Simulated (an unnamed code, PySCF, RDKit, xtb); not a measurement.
# C4H6F3NSi: ranking a sample of isomers, part 3 of 3

Which of a sample of isomers of C4H6F3NSi is the most stable in the gas at 298.15 K, and what are its properties? The sample is small against all isomers, and the most stable one of this formula need not be in it.

xtb, the unnamed code and PySCF; isolated molecules. Earlier steps stand in the parts before.

### 12 Free energies and the winner

Energies in kcal/mol from c768a; G adds the thermal terms to the CCSD(T)/def2-SVP + MP2/def2-TZVPP - MP2/def2-SVP energy. The columns left of the relaxed level are at the tight-binding geometries.

| label | SMILES | spin | GFN2-xTB | HF/STO-3G | r2SCAN-D4/def2-SVP | PBE-D3(BJ)/def2-SVP | HF/def2-SVP | MP2/def2-SVP | CCSD(T)/def2-SVP + MP2/def2-TZVPP - MP2/def2-SVP | G | share at equilibrium | T1 |
| --- | --- | --- | --- | --- | --- | --- | --- | --- | --- | --- | --- | --- |
| c768a | C=NCC([SiH2]F)=C(F)F | singlet | 0.0 | 0.0 | 0.0 | 0.0 | 0.0 | 0.0 | 0.0 | 0.0 | 100.0 % | 0.013 |
| c916a | FC(F)(F)/C=C\C=N\[SiH3] | singlet | 21.6 | 3.5 | 14.0 | 14.4 | 12.0 | 16.6 | 18.8 | 17.0 | < 0.1 % | 0.013 |
| c453a | C=C(/C=N\[SiH3])C(F)(F)F | singlet | 21.9 | 7.3 | 16.2 | 17.1 | 15.7 | 19.2 | 21.6 | 20.0 | < 0.1 % | 0.013 |

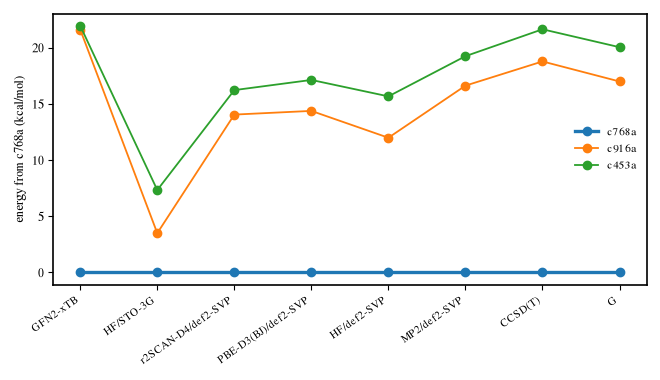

The finalists at each level, measured from c768a.

Lowest found: c768a, `C=NCC([SiH2]F)=C(F)F`, a singlet. Bond lengths: C2–C3 1.516 Å, C3–C4 1.344 Å, C4–F6 1.331 Å, C4–F7 1.326 Å, C1–N8 1.273 Å, C2–N8 1.453 Å, C3–Si9 1.875 Å, F5–Si9 1.642 Å, C1–H10 1.108 Å, C1–H11 1.119 Å, C2–H12 1.115 Å, C2–H13 1.118 Å, Si9–H14 1.500 Å, Si9–H15 1.496 Å. Some angles: C2–C3–C4 120.6°, C2–C3–Si9 117.1°, C4–C3–Si9 122.3°, C3–C2–N8 108.8°, C3–C4–F6 124.9°, C3–C4–F7 125.6°, F6–C4–F7 109.5°, C1–N8–C2 119.0°, C3–Si9–F5 108.0°, C3–C2–H12 108.4°.

```xyz
15

C     0.2135   -2.3373    2.1342
C     0.3896   -0.3669    0.8644
C    -0.6653    0.1749   -0.0801
C    -0.3900    0.3533   -1.3830
F    -2.1161    1.5336    1.9606
F     0.7798    0.0837   -1.9573
F    -1.2333    0.8193   -2.2943
N    -0.2617   -1.1862    1.8722
Si   -2.3465    0.5690    0.6514
H    -0.2761   -2.9642    2.9052
H     1.1126   -2.7646    1.6240
H     0.8534    0.4913    1.4046
H     1.2090   -0.8954    0.3180
H    -3.1499    1.3438   -0.3504
H    -3.0912   -0.6549    1.0824
```

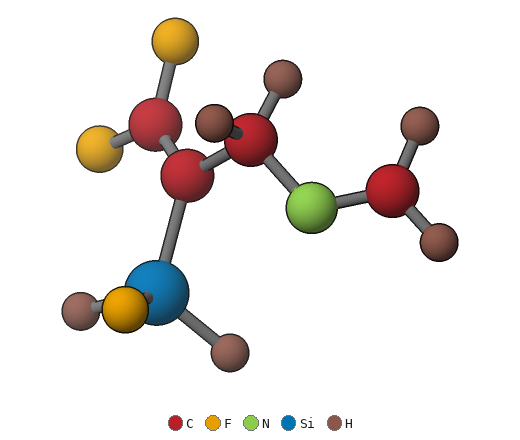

The lowest structure found, seen from a chosen angle (carbon red, fluorine amber, nitrogen green, silicon blue, hydrogen brown).

### 13 Density, orbitals and dipole (PBE0/def2-SVPD)

File input.yaml:

```yaml
crystal:
  periodic: [false, false, false]
  atoms:
    - {symbol: C, position_ang: [0.213527, -2.337257, 2.134179]}
    - {symbol: C, position_ang: [0.389591, -0.366854, 0.864389]}
    - {symbol: C, position_ang: [-0.665276, 0.174881, -0.080114]}
    - {symbol: C, position_ang: [-0.389990, 0.353338, -1.383007]}
    - {symbol: F, position_ang: [-2.116103, 1.533575, 1.960560]}
    - {symbol: F, position_ang: [0.779799, 0.083741, -1.957262]}
    - {symbol: F, position_ang: [-1.233326, 0.819251, -2.294330]}
    - {symbol: N, position_ang: [-0.261655, -1.186206, 1.872224]}
    - {symbol: Si, position_ang: [-2.346466, 0.569003, 0.651424]}
    - {symbol: H, position_ang: [-0.276058, -2.964241, 2.905155]}
    - {symbol: H, position_ang: [1.112635, -2.764581, 1.624042]}
    - {symbol: H, position_ang: [0.853408, 0.491274, 1.404587]}
    - {symbol: H, position_ang: [1.209047, -0.895419, 0.318006]}
    - {symbol: H, position_ang: [-3.149867, 1.343775, -0.350450]}
    - {symbol: H, position_ang: [-3.091194, -0.654910, 1.082442]}
basis:
  gaussian:
    orbitals: def2-SVPD
hamiltonian:
  xc: {name: PBE0}
output: {forces: true, orbitals: {seedname: orbitals}}
```

On the command line:

```
$ dft run input.yaml --threads 4 --pin off --max-ram 7830MiB --events-out events.jsonl --progress --plain --runs-dir runs
```

The program printed, cut to the lines that bear on the results:

```text
Warning: RAYON_NUM_THREADS=4 ignored (pool sized by the plan → 4); use --threads N
Functional definition: PBE0
  name "PBE0"
[...]
2035 factors; their error is unknown
[...]
mean field -21734.17063581 eV, -798.7160389159 hartree, gradient 1.7e-5 eV, S^2 0.000000; 0 other end points of the search recorded, 0 dependent functions left out
[...]
reference -21734.17068105 eV, -798.7160405785 hartree; 39, 39 occupied and 202, 202 virtual orbitals, 2035 factors
[...]
Atom 10 at     1.112635    -2.764581     1.624042 Å, force    -0.324809     0.197315     0.160221 eV/Å
Atom 11 at     0.853408     0.491274     1.404587 Å, force    -0.145135    -0.257849    -0.169041 eV/Å
Atom 12 at     1.209047    -0.895419     0.318006 Å, force    -0.302410     0.137637     0.198600 eV/Å
Atom 13 at    -3.149867     1.343775    -0.350450 Å, force     0.108000    -0.078791     0.202375 eV/Å
Atom 14 at    -3.091194    -0.654910     1.082442 Å, force     0.130638     0.207814    -0.016892 eV/Å
Dipole moment:     0.331943    -0.490201    -0.043741 e Å
```

It took 9 s on 4 threads of Arm Neoverse V1, shared host; peak memory 0.94 GiB.

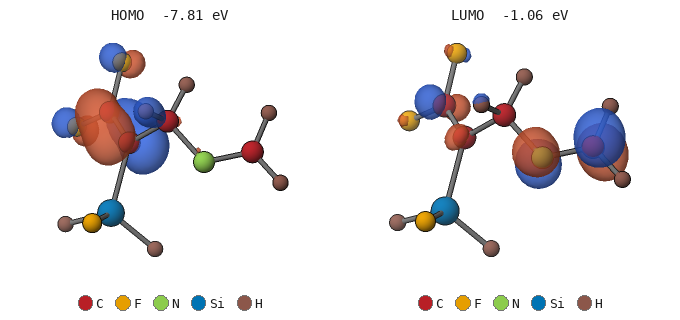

Frontier orbitals of this run, surfaces at ±0.2 Å^-3/2.

### 14 Electronic excitations (TD-PBE0/def2-SVPD)

An in-house driver calls PySCF's response routines at TD-PBE0/def2-SVPD; it has no typed input.

The program printed:

```text
coarse grid: 14008 points
cycle   1  E = -798.4858773528  dE =  1.007e+00  |g| = 8.097e-01  |ddm| = 5.315e+00
cycle   2  E = -798.2716773639  dE =  2.142e-01  |g| = 1.334e+00  |ddm| = 2.278e+00
cycle   3  E = -798.6106883720  dE = -3.390e-01  |g| = 1.429e-01  |ddm| = 1.548e+00
cycle   4  E = -798.6138127704  dE = -3.124e-03  |g| = 8.625e-02  |ddm| = 3.153e-01
cycle   5  E = -798.6153818469  dE = -1.569e-03  |g| = 1.797e-02  |ddm| = 1.150e-01
cycle   6  E = -798.6154445319  dE = -6.268e-05  |g| = 5.942e-03  |ddm| = 3.113e-02
cycle   7  E = -798.6154503345  dE = -5.803e-06  |g| = 1.445e-03  |ddm| = 7.576e-03
final grid: 134800 points
cycle   8  E = -798.7160724707  dE = -3.440e-05  |g| = 6.186e-03  |ddm| = 1.106e-01
cycle   9  E = -798.7160617403  dE =  1.073e-05  |g| = 9.517e-03  |ddm| = 2.221e-02
cycle  10  E = -798.7160807182  dE = -1.898e-05  |g| = 1.762e-03  |ddm| = 1.303e-02
cycle  11  E = -798.7160814346  dE = -7.164e-07  |g| = 3.572e-04  |ddm| = 2.481e-03
cycle  12  E = -798.7160814584  dE = -2.385e-08  |g| = 1.207e-04  |ddm| = 5.929e-04
cycle  13  E = -798.7160814612  dE = -2.796e-09  |g| = 2.339e-05  |ddm| = 1.944e-04
cycle  14  E = -798.7160814613  dE = -1.244e-10  |g| = 6.982e-06  |ddm| = 5.295e-05
converged SCF energy = -798.7160814613

Static polarisability (au): isotropic 85.096, principal 64.676 88.763 101.848

Singlet excitations
state   eV       nm        f      main configurations
  1   4.9155    252.2   0.00164   H-1->L 0.88, H-1->L+1 0.09
  2   5.7726    214.8   0.01079   H->L 0.91
  3   6.2004    200.0   0.00349   H-1->L+1 0.88, H-1->L 0.10
  4   6.5463    189.4   0.15240   H->L+1 0.79, H->L+3 0.11
  5   7.0393    176.1   0.00438   H->L+2 0.90
  6   7.2249    171.6   0.01150   H-2->L 0.28, H-3->L 0.27, H-2->L+1 0.10
  7   7.2926    170.0   0.01625   H-1->L+2 0.68, H-1->L+3 0.12
  8   7.4012    167.5   0.02416   H->L+3 0.33, H-3->L 0.19, H-2->L+1 0.12

Triplet excitations (Tamm-Dancoff, eV): 4.0754 4.1574 4.7094
```

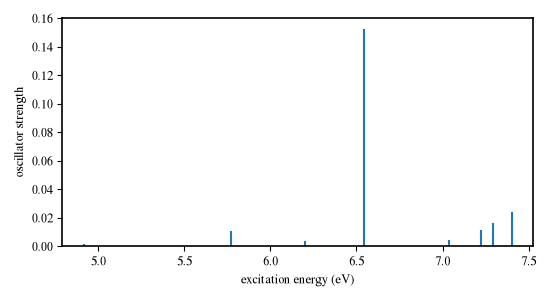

Vertical excitations as sticks.

The roots found:

| excited state | energy (eV) | strength |
| --- | --- | --- |
| 1 | 4.915 | 0.0016 |
| 2 | 5.773 | 0.0108 |
| 3 | 6.200 | 0.0035 |
| 4 | 6.546 | 0.1524 |
| 5 | 7.039 | 0.0044 |
| 6 | 7.225 | 0.0115 |
| 7 | 7.293 | 0.0163 |
| 8 | 7.401 | 0.0242 |

### 15 NMR shieldings (GIAO PBE0/pcSseg-1)

An in-house driver calls PySCF's response routines at GIAO PBE0/pcSseg-1; it has no typed input.

The program printed:

```text
coarse grid: 14008 points
cycle   1  E = -798.8937487077  dE =  1.068e+00  |g| = 8.648e-01  |ddm| = 3.566e+00
cycle   2  E = -798.6769270429  dE =  2.168e-01  |g| = 1.406e+00  |ddm| = 1.551e+00
cycle   3  E = -799.0266142962  dE = -3.497e-01  |g| = 1.457e-01  |ddm| = 1.058e+00
cycle   4  E = -799.0294526918  dE = -2.838e-03  |g| = 9.213e-02  |ddm| = 1.854e-01
cycle   5  E = -799.0312201094  dE = -1.767e-03  |g| = 1.894e-02  |ddm| = 7.341e-02
cycle   6  E = -799.0312867705  dE = -6.666e-05  |g| = 5.352e-03  |ddm| = 1.802e-02
cycle   7  E = -799.0312909239  dE = -4.153e-06  |g| = 1.697e-03  |ddm| = 3.924e-03
final grid: 134800 points
cycle   8  E = -799.1006475109  dE = -3.920e-05  |g| = 6.082e-03  |ddm| = 2.539e-02
cycle   9  E = -799.1006386502  dE =  8.861e-06  |g| = 9.035e-03  |ddm| = 1.178e-02
cycle  10  E = -799.1006553062  dE = -1.666e-05  |g| = 1.779e-03  |ddm| = 7.251e-03
cycle  11  E = -799.1006559917  dE = -6.854e-07  |g| = 4.184e-04  |ddm| = 1.370e-03
cycle  12  E = -799.1006560243  dE = -3.260e-08  |g| = 1.388e-04  |ddm| = 3.399e-04
cycle  13  E = -799.1006560278  dE = -3.479e-09  |g| = 2.988e-05  |ddm| = 1.124e-04
cycle  14  E = -799.1006560280  dE = -1.805e-10  |g| = 1.128e-05  |ddm| = 3.419e-05
converged SCF energy = -799.1006560280

GIAO shielding tensors (ppm)
atom      isotropic    diamagn.    paramagn.     s11        s22        s33       span
  0 C       22.927     253.305    -230.379    -80.917     38.081    111.615    192.532
  1 C      119.442     246.505    -127.062     93.901    108.486    155.941     62.040
  2 C       94.692     265.321    -170.629     39.960     92.864    151.253    111.292
  3 C       15.850     249.262    -233.413    -77.800     43.941     81.408    159.209
  4 F      394.952     468.244     -73.292    367.012    392.712    425.130     58.118
  5 F      232.147     476.494    -244.347    158.708    243.483    294.251    135.543
  6 F      239.193     473.234    -234.042    175.423    233.579    308.576    133.153
  7 N     -148.252     329.115    -477.367   -520.796   -165.320    241.362    762.158
  8 Si     361.412     876.462    -515.051    322.940    332.691    428.605    105.665
  9 H       23.708      26.924      -3.216     22.161     23.038     25.924      3.763
 10 H       23.450      29.781      -6.331     20.436     23.535     26.380      5.944
 11 H       26.226      30.195      -3.969     23.681     24.897     30.100      6.419
 12 H       27.222      32.797      -5.575     23.625     28.614     29.426      5.801
 13 H       25.781      27.176      -1.395     22.234     25.337     29.773      7.539
 14 H       25.683      27.137      -1.454     22.950     24.029     30.071      7.121
```

Isotropic shieldings (absolute, not shifts):

| atoms | shielding (ppm) |
| --- | --- |
| C1 | 22.9 |
| C2 | 119.4 |
| C3 | 94.7 |
| C4 | 15.8 |
| F5 | 395.0 |
| F6 | 232.1 |
| F7 | 239.2 |
| N8 | -148.3 |
| Si9 | 361.4 |
| H10 | 23.71 |
| H11 | 23.45 |
| H12 | 26.23 |
| H13 | 27.22 |
| H14 | 25.78 |
| H15 | 25.68 |

### 16 The cation at the same geometry (PBE0/def2-SVPD)

Changes to input.yaml since step 13:

```diff
@@ -19,6 +19,5 @@
 basis:
-  gaussian:
-    orbitals: def2-SVPD
-hamiltonian:
-  xc: {name: PBE0}
-output: {forces: true, orbitals: {seedname: orbitals}}
+  gaussian: {orbitals: def2-SVPD}
+total_charge: 1
+magnetization: {spin_polarized: true, initial_magnetization: 1}
+hamiltonian: {xc: {name: PBE0}}
```

On the command line:

```
$ dft run input.yaml --threads 4 --pin off --max-ram 7830MiB --events-out events.jsonl --progress --plain --runs-dir runs
```

The program printed, cut to the lines that bear on the results:

```text
Warning: RAYON_NUM_THREADS=4 ignored (pool sized by the plan → 4); use --threads N
[... 2 set-up lines as earlier in the session ...]
[...]
2035 factors; their error is unknown
[...]
mean field -21724.53033447 eV, -798.3617643764 hartree, gradient 2.3e-5 eV, S^2 0.756052; 2 other end points of the search recorded, 0 dependent functions left out
reference -21724.53038055 eV, -798.3617660695 hartree; 39, 38 occupied and 202, 203 virtual orbitals, 2035 factors
Total energy: -21724.53038055 eV, -798.3617660695 hartree
```

It took 18 s on 4 threads of Arm Neoverse V1, shared host; peak memory 1.2 GiB.

Difference from the parent: 9.64 eV.

### 17 The anion at the same geometry (PBE0/def2-SVPD)

Changes to input.yaml since step 16:

```diff
@@ -19,5 +19,11 @@
 basis:
-  gaussian: {orbitals: def2-SVPD}
-total_charge: 1
-magnetization: {spin_polarized: true, initial_magnetization: 1}
-hamiltonian: {xc: {name: PBE0}}
+  gaussian:
+    orbitals: def2-SVPD
+total_charge: -1
+magnetization:
+  spin_polarized: true
+  initial_magnetization: 1
+hamiltonian:
+  xc: pbe0
+scf:
+  lower_state_search: off
```

On the command line:

```
$ dft run input.yaml --threads 4 --pin off --max-ram 7830MiB --events-out events.jsonl --progress --plain --runs-dir runs
```

The program printed, cut to the lines that bear on the results:

```text
Warning: RAYON_NUM_THREADS=4 ignored (pool sized by the plan → 4); use --threads N
[... 2 set-up lines as earlier in the session ...]
[...]
2035 factors; their error is unknown
[...]
mean field -21733.55328526 eV, -798.6933517018 hartree, gradient 5.3e-6 eV, S^2 0.757783; 0 other end points of the search recorded, 0 dependent functions left out
reference -21733.55333401 eV, -798.6933534934 hartree; 40, 39 occupied and 201, 202 virtual orbitals, 2035 factors
Total energy: -21733.55333401 eV, -798.6933534934 hartree
Checks for a lower state left out: stability, starts, cluster_reference, orbital_swaps, neighbouring_geometries, increment
```

Run time: 9.6 s. Hardware: 4 threads of Arm Neoverse V1, shared host; peak memory 1 GiB.

Parent less the species with the added electron: -0.62 eV. The extra electron isn't bound at this geometry, so the number measures the basis, not the molecule.

### 18 The triplet at the same geometry (PBE0/def2-SVPD)

File input.yaml:

```yaml
crystal:
  periodic: [false, false, false]
  atoms:
    - symbol: C
      position_ang: [0.213527, -2.337257, 2.134179]
    - symbol: C
      position_ang: [0.389591, -0.366854, 0.864389]
    - symbol: C
      position_ang: [-0.665276, 0.174881, -0.080114]
    - symbol: C
      position_ang: [-0.389990, 0.353338, -1.383007]
    - symbol: F
      position_ang: [-2.116103, 1.533575, 1.960560]
    - symbol: F
      position_ang: [0.779799, 0.083741, -1.957262]
    - symbol: F
      position_ang: [-1.233326, 0.819251, -2.294330]
    - symbol: N
      position_ang: [-0.261655, -1.186206, 1.872224]
    - symbol: Si
      position_ang: [-2.346466, 0.569003, 0.651424]
    - symbol: H
      position_ang: [-0.276058, -2.964241, 2.905155]
    - symbol: H
      position_ang: [1.112635, -2.764581, 1.624042]
    - symbol: H
      position_ang: [0.853408, 0.491274, 1.404587]
    - symbol: H
      position_ang: [1.209047, -0.895419, 0.318006]
    - symbol: H
      position_ang: [-3.149867, 1.343775, -0.350450]
    - symbol: H
      position_ang: [-3.091194, -0.654910, 1.082442]
basis:
  gaussian: {orbitals: def2-SVPD}
magnetization: {spin_polarized: true, initial_magnetization: 2}
hamiltonian: {xc: pbe0}
```

On the command line:

```
$ dft run input.yaml --threads 4 --pin off --max-ram 7830MiB --events-out events.jsonl --progress --plain --runs-dir runs
```

The program printed, cut to the lines that bear on the results:

```text
Warning: RAYON_NUM_THREADS=4 ignored (pool sized by the plan → 4); use --threads N
[... 2 set-up lines as earlier in the session ...]
[...]
2035 factors; their error is unknown
[...]
mean field -21730.07351597 eV, -798.5654725390 hartree, gradient 1.6e-5 eV, S^2 2.007193; 2 other end points of the search recorded, 0 dependent functions left out
reference -21730.07356229 eV, -798.5654742414 hartree; 40, 38 occupied and 201, 203 virtual orbitals, 2035 factors
Total energy: -21730.07356229 eV, -798.5654742414 hartree
```

Wall time 23 s (4 threads of Arm Neoverse V1, shared host); peak memory 1.2 GiB.

It lies 4.10 eV above the singlet.

### 19 Outcome

This closing draws on all 3 parts.

| quantity | value |
| --- | --- |
| lowest structure found | C=NCC([SiH2]F)=C(F)F, singlet |
| next finalist | FC(F)(F)/C=C\C=N\[SiH3], singlet, 17.0 kcal/mol higher in G |
| share at equilibrium, among the finalists | 100.0 % |
| funnel | 25 starts, 24 minima at GFN2-xTB, 7 screening runs, 3 relaxed, 3 ranked |
| dipole moment (PBE0/def2-SVPD) | 2.85 D |
| HOMO energy (PBE0/def2-SVPD) | -7.81 eV |
| LUMO energy (PBE0/def2-SVPD) | -1.06 eV |
| HOMO–LUMO gap (PBE0/def2-SVPD) | 6.75 eV |
| lowest excitation (TD-PBE0/def2-SVPD) | 4.92 eV (f = 0.002) |
| strongest of the states computed, same level | 6.55 eV (f = 0.152) |
| lowest triplet excitation, same level, Tamm-Dancoff | 4.08 eV |
| vertical ionisation energy | 9.64 eV |
| vertical electron affinity | -0.62 eV (unbound: the value depends on the basis) |
| vertical triplet less singlet | +4.10 eV |

**Reading.** The lowest structure found is `C=NCC([SiH2]F)=C(F)F`. The margin of 17.0 kcal/mol over the next finalist is beyond the usual error of the last level; it says nothing of structures that weren't ranked. GFN2-xTB, HF/STO-3G, r2SCAN-D4/def2-SVP, PBE-D3(BJ)/def2-SVP, HF/def2-SVP and MP2/def2-SVP already put its bonding pattern lowest among the structures in one piece. The search is not exhaustive (a finite list of starts, one conformer a finalist), so a lower isomer can't be ruled out. Only 9 drawn patterns were tried, so whole families of isomers are missing, and the result ranks this sample alone.
